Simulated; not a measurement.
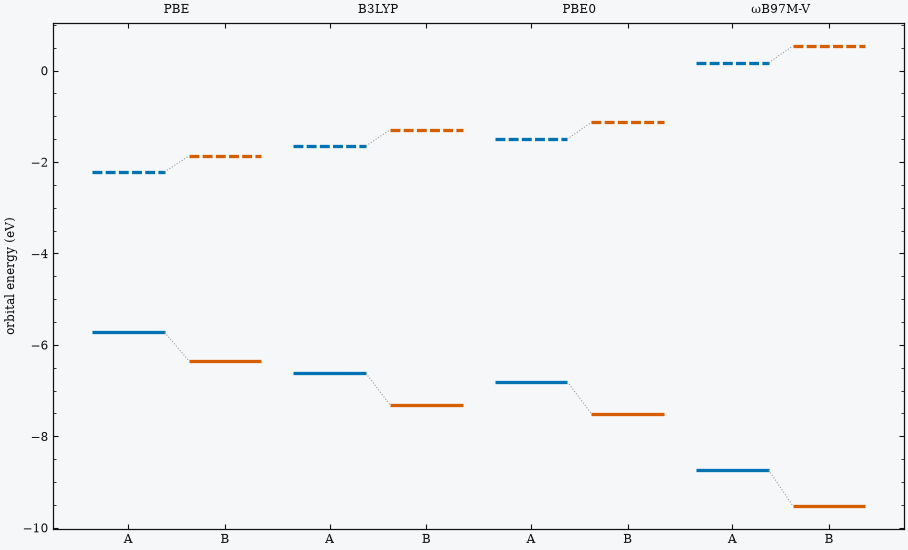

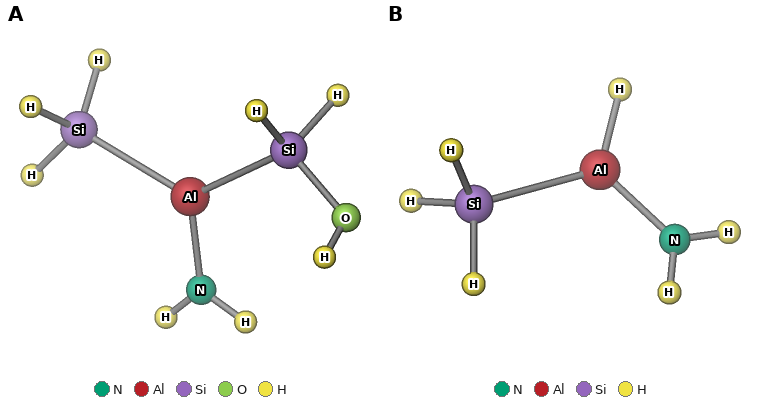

One change: A, AlSi₂NH₈O (SMILES [NH2][Al]([SiH3])[SiH2]O), becomes B, AlSiNH₆ (SMILES [NH2][AlH][SiH3]). SiH₃O (bound through Si) on Al is replaced by H. HOMO (solid) and LUMO (dashed) computed in def2-TZVPP at PBE0-D4/def2-TZVP geometries, both minima by their frequencies, gas phase. Empty levels above zero depend strongly on the basis.

> What does the change do to HOMO and LUMO?

PBE: the HOMO falls by 0.61 eV, the LUMO rises by 0.34 eV, and the separation goes from 3.51 to 4.47 eV. B3LYP: the HOMO falls by 0.69 eV, the LUMO rises by 0.35 eV, and the separation goes from 4.98 to 6.02 eV. PBE0: the HOMO falls by 0.70 eV, the LUMO rises by 0.37 eV, and the separation goes from 5.31 to 6.38 eV. ωB97M-V: the HOMO falls by 0.78 eV, the LUMO rises by 0.36 eV, and the separation goes from 8.91 to 10.06 eV.

> Do the functionals agree on the effect?

They agree on the direction for both levels; the HOMO shift lies between −0.78 and −0.61 eV and the LUMO shift between 0.34 and 0.37 eV, while the separations themselves differ by up to 5.6 eV between functionals.

Known limits of this run: one conformer of each flexible molecule.
